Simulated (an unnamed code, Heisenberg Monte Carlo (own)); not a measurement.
# 1 ML Co on Os(0001), fcc site, 3 substrate layers: the spin model worked by hand

The couplings of 1 ML Co on Os(0001), fcc site, 3 substrate layers come from one DFT run. What ordering temperature do they give in mean field, and can the program's values be reproduced by hand?

Method: PBE; plane-wave spin-polarised DFT, collinear, PAW, exchange couplings from one run's states; PAW set soft_1, in the unnamed code.

In doubt: couplings from runs with rigid moments are approximate, which bears on exchange couplings and what follows from them.

**1. Starting point**

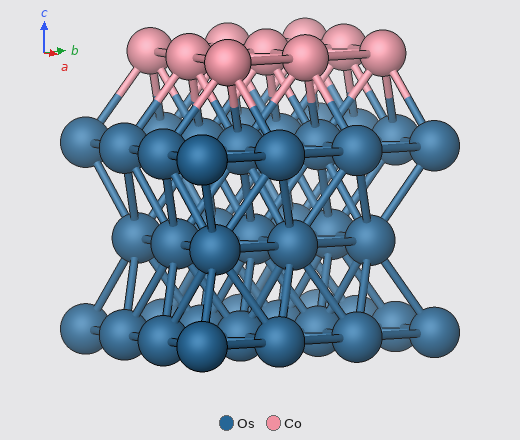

The starting structure, seen from the side, with the c axis up (osmium blue, cobalt pink). 3×3×1 cells are drawn. Some periodic images of atoms are drawn too.

The cell holds 4 atoms: 3 Os and 1 Co. Its edges and angles: a = 2.734 Å, b = 2.734 Å, c = 20.407 Å, α = 90.0°, β = 90.0°, γ = 120.0°. pseudomorphic film on a typed substrate lattice, hard-sphere layer spacings, unrelaxed, 14 A of vacuum. Vacuum lies along c.

**2. Given**

The input, input.yaml:

```yaml
crystal:
  lattice:
    - [2.7341, 0.0, 0.0]
    - [-1.36705, 2.3678, 0.0]
    - [0.0, 0.0, 20.407087]
  atoms:
    - { symbol: Os, position: [0.0, 0.0, 0.343018] }
    - { symbol: Os, position: [0.666667, 0.333333, 0.448856] }
    - { symbol: Os, position: [0.0, 0.0, 0.554695] }
    - { symbol: Co, position: [0.333333, 0.666667, 0.656982], spin: 1.8 }
magnetization:
  spin_polarized: true
kpoints:
  mp_grid: { grid: [16, 16, 1] }
  band_path:
    path:
      - [0.0, 0.0, 0.0]
      - [0.5000000045, -6.0e-09, 0.0]
      - [0.3333333363, 0.3333333244, 0.0]
      - [0.0, 0.0, 0.0]
    npoints: 11
hamiltonian:
  xc: pbe
  pseudopotentials: { kind: paw, paw: { folder: soft_1 } }
scf:
  occupations: { method: fermi_dirac, width: 0.05 }
  lower_state_search: "off"
output:
  write_bands: true
  eigenstates:
    nscf_kmesh: { grid: [22, 22, 1] }
    top_band: c49
    exchange_couplings: { magnetic: [{ species: Co }] }
checkpoint:
  read: ground.run
```

Run with:

```
dft run input.yaml --threads 4 --pin off --max-ram 8192MiB --backend cpu --events-out ev --progress --plain --runs-dir out
```

Numbers of over 12 decimals in the logs are rounded to 6 here.

The log of the run:

```text
[...]
k-point 0 ↑: bands = [... 29 lower, 4.6425, 4.6425, 5.4319, 5.4319, 6.3332, 6.3652, 6.3652, 7.3228, ... 4 higher]
  k-point 1 ↑: bands = [... 29 lower, 4.7098, 4.7454, 5.3075, 5.4357, 6.1662, 6.3080, 6.3207, 7.0765, ... 4 higher]
  k-point 2 ↑: bands = [... 29 lower, 4.7304, 4.9878, 5.0731, 5.5164, 5.6314, 6.2557, 6.2575, 7.1620, ... 4 higher]
  k-point 29 ↓: bands = [... 29 lower, 6.1240, 7.0028, 7.1788, 7.7241, 7.8079, 8.3488, 8.7112, 11.6210, ... 4 higher]
[key lines of the parts left out:]
SCF converged after 3 iterations
Magnetization: 1.8621 μB (33.4310 up, 31.5690 down)
Free energy (F): -39281.404008 eV
Fermi energy:    6.868574 eV
```

The job ended after 4.2 min (4 threads of Arm Neoverse V2, shared host; peak memory 2.3 GiB).

This run about the ferromagnetic state, at constrained moments, gave the couplings below. The convention is E = −Σ J_ij e_i·e_j over ordered pairs of unit vectors, so every pair counts twice and J > 0 favours parallel moments. The Co atoms that carry the moments see the same couplings, so one of them stands for all; s is +1 for neighbours whose moment is parallel in this state and −1 for opposed ones.

```
distance (Å)  neighbours z   s  J (meV)
        2.73             6  +1     14.8
        4.74             6  +1     2.53
        5.47             6  +1    -1.34
```

Shells beyond 5.47 Å are left out: from this cut on the running sum stays, over the next shells, within 2.5 % of the sum out to 9.5 Å, so closeness to the program's value is partly built in; the exercise shows the formula.

**3. Mean-field temperature**

Replace the neighbours of one spin by their thermal mean, ⟨e_j⟩ = s_j m ẑ. Since each pair enters the energy twice, the spin feels E = −h e_z with h = 2 J₀ m and J₀ = Σ z s J. A classical unit vector in this field has m = L(h/k_BT), and the Langevin function starts as L(x) ≈ x/3. A solution with m ≠ 0 first appears where 2 J₀/(3 k_BT) = 1.

| distance (Å) | z × s × J | term (meV) | running J₀ (meV) | 2 J₀/3k_B (K) |
| --- | --- | --- | --- | --- |
| 2.73 | 6 × (+1) × (14.8) | 88.8 | 88.8 | 687 |
| 4.74 | 6 × (+1) × (2.53) | 15.2 | 104 | 804 |
| 5.47 | 6 × (+1) × (-1.34) | -8.04 | 95.9 | 742 |

With k_B = 0.08617 meV/K: T = 2 × 95.94 / (3 × 0.08617) = 742 K. The program, summing all shells, gives 736 K.

**4. Spin waves**

A small precession e_i ∝ exp(iq·R_i) about the ferromagnet obeys ħω(q) = (2g/μ)[J(0) − J(q)], without damping, with g = 2, μ = 1.889 the moment in Bohr magnetons that a rotation carries, and J(q) = Σ J cos(q·R). At the point M, q = (0.500, 0.000, 0.000) in fractions of the reciprocal vectors:

| distance (Å) | z | Σ cos(q·R) | (z − Σ cos) × J (meV) |
| --- | --- | --- | --- |
| 2.73 | 6 | -2.00 | 118 |
| 4.74 | 6 | -2.00 | 20.2 |
| 5.47 | 6 | 6.00 | 0 |

The sum is 139 meV, so ħω = 4 × 138.6 / 1.889 = 294 meV. The program's branch has 281 meV there.

**5. A check against total energies**

The energy of a collinear order is −Σ z s J a spin, with the signs s of that order. Summed by program over every pair out to 9.5 Å, against the free energies of self-consistent runs at a smearing of 0.05 eV (meV a magnetic atom, above «ferro +»; q in fractions of the reciprocal vectors of the smallest cell):

| typed order | from the couplings | self-consistent | largest moment (μB) |
| --- | --- | --- | --- |
| antiferro q=(0,1/2,0) +− | 136 | 115 | 1.61 |

**6. Outcome**

```json
{
 "J₀ from the table": "95.9 meV",
 "mean-field temperature by hand": "742 K",
 "mean-field temperature of the program": "736 K",
 "magnon at M, by hand and by the program": "294 and 281 meV"
}
```

What this shows: The table gives J₀ = 95.9 meV and a mean-field temperature of 742 K, 0.88 % from the program's value. Summed by distance, the neighbours at 2.73 Å support the order most, with 88.8 meV. The negative terms, 1 of 3, work against the order and lower J₀ by 8.04 meV together. The couplings miss the energies of the other orders by up to 18 %; leaving out the last 1 Å of pairs moves the sums by under 0.01 meV.

**Limits.** Isotropic couplings in fewer than three dimensions give no order above 0 K, so the mean-field number is a scale of the couplings and no transition. Couplings at another state differ pair by pair by 36 % of their summed size (both at rigid moments); this tests the other formula, not the couplings tabled. In sibling runs with other settings (the kind of rotation and strain; 1 of 7 at rigid moments) the mean-field temperature, where this order stays the lowest by its couplings, runs from 662 to 756 K. This exercise is set only for crystals whose listed pairs give the program's mean-field value within 4 %, so that agreement is no test of the method. Temperatures are for classical spins of fixed length. The program's own search for lower states was off in the run that this rests on.

[Logs and program files are shortened in this print: banners, set-up blocks, solver, clock and traceback lines can be left out without a mark of their own.]

[Logs are printed without paths, hosts, clocks, repeated set-up lines and the standing remarks that a program may print on its own settings, such as how far it seeks lower states.]

[Hosts, paths, dates, database ids (printed as entryN), source tags and the programs' standing remarks are cut or masked in the printed files.]

[Where a cell is said to come from a database of computed structures, the database is the Materials Project.]
